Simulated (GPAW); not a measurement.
# Collinear magnetic orders of 1 ML Fe on Cu(001), 3 substrate layers with GPAW

Wanted: the moments of 1 ML Fe on Cu(001), 3 substrate layers and the energy of each order that was tried.

Program: GPAW 26.7.0. Level of theory: PBE; plane waves with GPAW's PAW setups, scalar-relativistic. Results are calculated unless marked as measured.

**1. The starting structure**

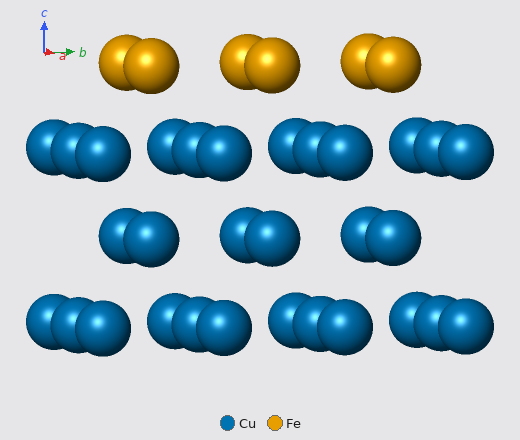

The starting structure, seen from the side, with the c axis up (copper blue, iron orange). 2×3×1 cells are drawn. Some periodic images of atoms are drawn too.

The cell holds 4 atoms: 3 Cu and 1 Fe. Its edges and angles: a = 2.556 Å, b = 2.556 Å, c = 19.397 Å, α = 90.0°, β = 90.0°, γ = 90.0°. pseudomorphic film on the substrate's lattice, hard-sphere layer spacings, unrelaxed, 14 A of vacuum. Vacuum lies along c.

**2. Order 1, typed as ferro +**

Parallel moments need no larger cell; this start tests for a ferromagnetic state only.

order1.py reads:

```python
import json
import numpy as np
from ase import Atoms
from ase.parallel import paropen, parprint
from gpaw import GPAW

atoms = Atoms(['Cu', 'Cu', 'Cu', 'Fe'],
    cell=[[2.556191, 0.0, 0.0],
         [0.0, 2.556191, 0.0],
         [0.0, 0.0, 19.396817]],
    scaled_positions=[[0.0, 0.0, 0.360884],
         [0.5, 0.5, 0.454069],
         [0.0, 0.0, 0.547255],
         [0.5, 0.5, 0.639116]],
    pbc=True,
    magmoms=[0.0, 0.0, 0.0, 2.8])
atoms.calc = GPAW(mode={'name': 'pw', 'ecut': 500},
    xc='PBE',
    kpts={'size': (14, 14, 1), 'gamma': True},
    occupations={'name': 'fermi-dirac', 'width': 0.05},
    convergence={'density': 1e-05, 'energy': 1e-05},
    maxiter=250,
    symmetry={'tolerance': 1e-4},
    txt='order1.txt')
e = atoms.get_potential_energy(force_consistent=True)
res = {'free_energy': e, 'energy_sigma0': atoms.get_potential_energy(), 'fermi_energy': atoms.calc.get_fermi_level()}
res['moments'] = atoms.get_magnetic_moments().tolist()
res['total'] = atoms.get_magnetic_moment()
parprint('site moments (muB):', np.round(res['moments'], 3))
parprint(f"total moment: {res['total']:.3f} muB")
parprint(f'free energy: {e:.6f} eV')
atoms.calc.write('order1.gpw')
with paropen('results.json', 'w') as f:
    json.dump(res, f)
```

Run with:

```bash
> OMP_NUM_THREADS=1 mpirun -n 4 gpaw python order1.py > order1.log
```

Numbers of over 12 decimals in the logs are rounded to 6 here.

The program printed:

```text
site moments (muB): [-0.003 -0.017  0.046  2.765]
total moment: 2.822 muB
free energy: -18.176099 eV

--- order1.txt ---
Input parameters:
  mode=PW(ecut=500),
  convergence={'density': 1e-05, 'energy': 1e-05},
  kpts=MonkhorstPack(size=(14, 14, 1), gamma=True),
  maxiter=250,
  occupations=Occupations(name='fermi-dirac', width=0.05),
  symmetry=Symmetry(tolerance=0.0001),
  xc=XC(name='PBE')

Diagonalizing LCAO Hamiltonian
Converting LCAO to pw mode
   .-----.
  /|     |
 * |     |
 | |     |
 | |     |
 | |     |
 | |     |
 | |     |
 | |     |
 | |     |
 | | Fe  |
 | |     |
 | |     |
 Cu|     |
 | | Cu  |
 | |     |
 | |     |
 Cu|     |
 | |     |
 | |     |
 | |     |
 | |     |
 | |     |
 | |     |
 | .-----.
 |/     /
 *-----*

Atoms  # Å, Bohr magnetons
|   | symbol |        x |        y |         z |    initial magnetic moments |
|---|--------|----------|----------|-----------|-----------------------------|
| 0 |     Cu | 0.000000 | 0.000000 |  7.000001 | ( 0.0000,  0.0000,  0.0000) |
| 1 |     Cu | 1.278096 | 1.278096 |  8.807493 | ( 0.0000,  0.0000,  0.0000) |
| 2 |     Cu | 0.000000 | 0.000000 | 10.615005 | ( 0.0000,  0.0000,  0.0000) |
| 3 |     Fe | 1.278096 | 1.278096 | 12.396816 | ( 0.0000,  0.0000,  2.8000) |

Unit cell  # Å
| periodic |        x |        y |         z |   lengths |    angles |
|----------|----------|----------|-----------|-----------|-----------|
|      yes | 2.556191 | 0.000000 |  0.000000 |  2.556191 | 90.000000 |
|      yes | 0.000000 | 2.556191 |  0.000000 |  2.556191 | 90.000000 |
|      yes | 0.000000 | 0.000000 | 19.396817 | 19.396817 | 90.000000 |

Number of symmetries: 8

BZ-sampling:
  Number of BZ points: 196
  Number of IBZ points: 36

  Monkhorst-Pack size: [14, 14, 1]
  Monkhorst-Pack shift: [0.035714, 0.035714, 0.0]

K-points  # in reciprocal-cell coordinates
|     |                                coordinates |     weight |
|-----|--------------------------------------------|------------|
|   0 | (  0.00000000,   0.00000000,   0.00000000) | 0.00510204 |
|   1 | (  0.07142857,   0.00000000,   0.00000000) | 0.02040816 |
|   2 | (  0.07142857,   0.07142857,   0.00000000) | 0.02040816 |
|   3 | (  0.14285714,   0.00000000,   0.00000000) | 0.02040816 |
|   4 | (  0.14285714,   0.07142857,   0.00000000) | 0.04081633 |
|   5 | (  0.14285714,   0.14285714,   0.00000000) | 0.02040816 |
|   6 | (  0.21428571,   0.00000000,   0.00000000) | 0.02040816 |
|   7 | (  0.21428571,   0.07142857,   0.00000000) | 0.04081633 |
|   8 | (  0.21428571,   0.14285714,   0.00000000) | 0.04081633 |
|   9 | (  0.21428571,   0.21428571,   0.00000000) | 0.02040816 |
| ... |                                            |            |
|  35 | (  0.50000000,   0.50000000,   0.00000000) | 0.00510204 |

Plane wave coefficients: 3273
Cutoff: 500.0 eV

Spin-components: 2 (collinear spins)
Bands:           31
Projectors:      24
Spin-degeneracy: 1
Datatype:        complex128

Parallelization:
  kpt:    4
  domain: 1
  band:   1

Density:
  Valence electrons: 41.0
  Components: 2
  Grid points: [ 14  14 105]
  Charge: 0.0  # |e|

Potential:
  Grid points: [ 14  14 105]

species:
  Cu:
    name:    Copper
    Z:       29.0
    valence: 11
    core:    18
    charge:  0.0  # [|e|]
    compensation charges:
      type: gauss
      rc: 0.33  # [Å]
      lmax: 2
    cutoffs:
      filter: 2.06  # [Å]
      core: 2.43  # [Å]
    projectors
    | kind |    occ | energy [eV] | rcut [Å] |
    |------|--------|-------------|----------|
    |   4s |  1.000 |      -4.609 |    1.164 |
    |   4p |  0.000 |      -0.698 |    1.164 |
    |   3d | 10.000 |      -5.039 |    1.058 |
    |    s |        |      22.603 |    1.164 |
    |    p |        |      26.513 |    1.164 |
    |    d |        |      22.172 |    1.058 |

    Using partial waves for Cu as LCAO basis

  Fe:
    name:    Iron
    Z:       26.0
    valence: 8
    core:    18
    charge:  0.0  # [|e|]
    compensation charges:
      type: gauss
      rc: 0.33  # [Å]
      lmax: 2
    cutoffs:
      filter: 2.06  # [Å]
      core: 2.67  # [Å]
    projectors
    | kind |    occ | energy [eV] | rcut [Å] |
    |------|--------|-------------|----------|
    |   4s |  2.000 |      -5.291 |    1.164 |
    |   4p |  0.000 |      -1.326 |    1.058 |
    |   3d |  6.000 |      -7.505 |    1.058 |
    |    s |        |      21.920 |    1.164 |
    |    p |        |      25.885 |    1.058 |
    |    d |        |      19.706 |    1.058 |

    Using partial waves for Fe as LCAO basis

Reference energy: -169683.810123  # eV

eigensolver:
  PPCG
  Converge bands: occupied
  niter=2

density mixing:
  MSR1-Mixer
  Pratt-step length: 0.05
  Maximum mixing coefficient: 0.75
  Old densities: 10
  SVD Regularization: 0.005
  Good broyden scale: 1.0
  Trust region scale: 1.0
  Backstep threshold: 4.0
  History deletion threshold: 6.0
  Fourier metric: weight=20.0, sigma=0.015

occupation numbers:
  Fermi-Dirac:
    width: 0.0500  # eV

poisson solver:
  ecut: 4000.0  # eV

xc functional:
  name: PBE with 2 nearest neighbor stencil

convergence criteria:
- Maximum integral of absolute [dens]ity change: 1e-05 electrons / valence electron
- Maximum [total energy] change in last 3 cyles: 1e-05 eV / valence electron
- Maximum integral of absolute [eigenst]ate change: 4e-08 eV^2 / valence electron
maximum number of iterations: 250

SCF iterations
|iter     |      energy | eigst |  dens |  magmom |
|---------|-------------|-------|-------|---------|
|iter:   1|       0s |  -28.081459 | +0.24 |       |  +2.8041|
|iter:   2|       3s |  -44.972901 | -0.26 | -0.50 |  +2.6731|
|iter:   3|       5s |  -20.020944 | -0.62 | -0.50 |  +2.6728|
|iter:   4|       8s |  -19.110339 | -1.60 | -0.98 |  +2.7154|
|iter:   5|      11s |  -18.551383 | -1.98 | -1.07 |  +2.7086|
|iter:   6|      14s |  -18.184398 | -1.85 | -1.23 |  +2.6940|
|iter:   7|      17s |  -18.163820 | -2.42 | -1.48 |  +2.7010|
|iter:   8|      19s |  -18.139586 | -3.06 | -1.56 |  +2.7176|
|iter:   9|      22s |  -18.149147 | -3.03 | -1.70 |  +2.7121|
|iter:  10|      25s |  -18.153344 | -3.21 | -1.83 |  +2.6812|
|iter:  11|      28s |  -18.161836 | -3.62 | -2.14 |  +2.6822|
|iter:  12|      30s |  -18.162016 | -4.08 | -2.18 |  +2.7076|
|iter:  13|      33s |  -18.166086 | -3.61 | -2.35 |  +2.7294|
|iter:  14|      36s |  -18.170629 | -3.84 | -2.42 |  +2.7750|
|iter:  15|      39s |  -18.165818 | -3.92 | -2.23 |  +2.7987|
|iter:  16|      41s |  -18.165524 | -4.41 | -2.79 |  +2.8083|
|iter:  17|      44s |  -18.165447c| -4.72 | -3.02 |  +2.8164|
|iter:  18|      47s |  -18.165364c| -5.17 | -3.12 |  +2.8172|
|iter:  19|      50s |  -18.165364c| -6.38 | -3.65 |  +2.8188|
|iter:  20|      52s |  -18.165361c| -6.47 | -3.71 |  +2.8202|
|iter:  21|      55s |  -18.165358c| -7.05 | -4.08 |  +2.8212|
|iter:  22|      58s |  -18.165357c| -7.92c| -4.47 |  +2.8215|
|iter:  23|      59s |  -18.165358c| -7.49c| -4.93 |  +2.8214|
|iter:  24|      62s |  -18.165358c| -8.80c| -4.89 |  +2.8215|
|iter:  25|      63s |  -18.165358c| -7.96c| -5.02c|  +2.8216|

Converged in 25 steps
Energy contributions relative to reference atoms: (reference = -169683.810123)

Energy contributions:
  Kinetic:         -26.843890
  Coulomb:          20.394326
  Zero:              0.244612
  External:          0.000000
  Xc:              -11.949664
  Entropy:          -0.021483
  Spinorbit:         0.000000
  ----------------------------
  Free energy:     -18.176099
  Extrapolated:    -18.165358

dipole moment: (-11.128611, -11.128611, 0.006703)  # |e|*Ang

Total magnetic moment: (0.000000, 0.000000, 2.821585)

Local magnetic moments
|        x |        y |         z |
|----------|----------|-----------|
| 0.000000 | 0.000000 | -0.002601 |  # Cu   0
| 0.000000 | 0.000000 | -0.017414 |  # Cu   1
| 0.000000 | 0.000000 |  0.045942 |  # Cu   2
| 0.000000 | 0.000000 |  2.764991 |  # Fe   3

Fermi level: 0.393
Eigenvalues  # (at kpt = [0.000, 0.000, 0.000])
| band index |      eig [eV] | occ [0-1] |      eig [eV] | occ [0-1] |
|------------|---------------|-----------|---------------|-----------|
|          0 |        -8.337 |     1.000 |        -8.353 |     1.000 |
|        ... |               |           |               |           |
|         14 |        -1.848 |     1.000 |        -1.474 |     1.000 |
|         15 |        -1.754 |     1.000 |        -1.142 |     1.000 |
|         16 |        -1.498 |     1.000 |        -1.142 |     1.000 |
|         17 |        -1.205 |     1.000 |        -1.045 |     1.000 |
|         18 |        -1.205 |     1.000 |        -0.897 |     1.000 |
|         19 |        -1.046 |     1.000 |        -0.142 |     1.000 |
|         20 |        -0.940 |     1.000 |         0.496 |     0.113 |
|         21 |        -0.940 |     1.000 |         1.615 |     0.000 |
|         22 |        -0.662 |     1.000 |         1.615 |     0.000 |
|         23 |        -0.146 |     1.000 |         1.672 |     0.000 |
|         24 |         1.523 |     0.000 |         2.584 |     0.000 |
|         25 |         4.716 |     0.000 |         4.732 |     0.000 |
|         26 |         4.957 |     0.000 |         5.018 |     0.000 |
|         27 |         6.490 |     0.000 |         6.533 |     0.000 |
|         28 |         7.634 |     0.000 |         7.764 |     0.000 |
|         29 |        10.167 |     0.000 |        10.231 |     0.000 |
|         30 |        10.690 |     0.000 |        10.840 |     0.000 |

No gap
No difference between direct/indirect transitions
```

The job ended after 71 s (4 MPI ranks of Arm Neoverse V1, shared host; peak memory 0.93 GiB; 4.7 min of CPU time).

Spin moment in the augmentation sphere by atom:

```csv
atom,spin moment in the augmentation sphere (μB)
Cu1,0.00
Cu2,-0.02
Cu3,0.05
Fe4,2.76
```

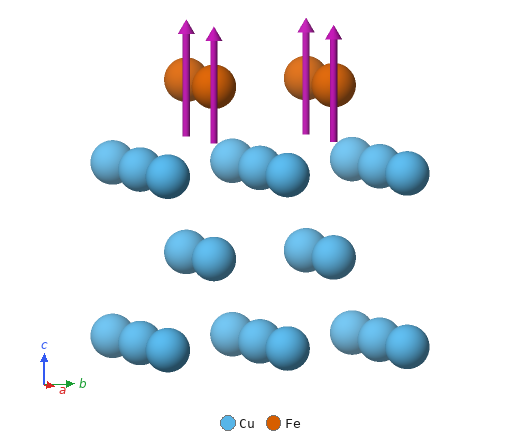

Spin moment in the augmentation sphere as arrows, the longest 2.76 μB. Up and down stand for the sign. Arrows give size and sign along the axis of quantisation, drawn up and down the page. 2×2×1 cells are drawn. Some periodic images of atoms are drawn too.

Numbers from this step:

| Property | Result |
| --- | --- |
| magnetization | 2.822 μB |
| final state | ferromagnetic |

After 25 cycles the largest moment stands at 2.76 μB.

(Continued in part 2 of 2.)

[Logs and program files are shortened in this print: banners, set-up blocks, solver, clock and traceback lines can be left out without a mark of their own.]

[Logs are printed without paths, hosts, clocks, repeated set-up lines and the standing remarks that a program may print on its own settings, such as how far it seeks lower states.]

[Hosts, paths, dates, database ids (printed as entryN), source tags and the programs' standing remarks are cut or masked in the printed files.]

[Where a cell is said to come from a database of computed structures, the database is the Materials Project.]
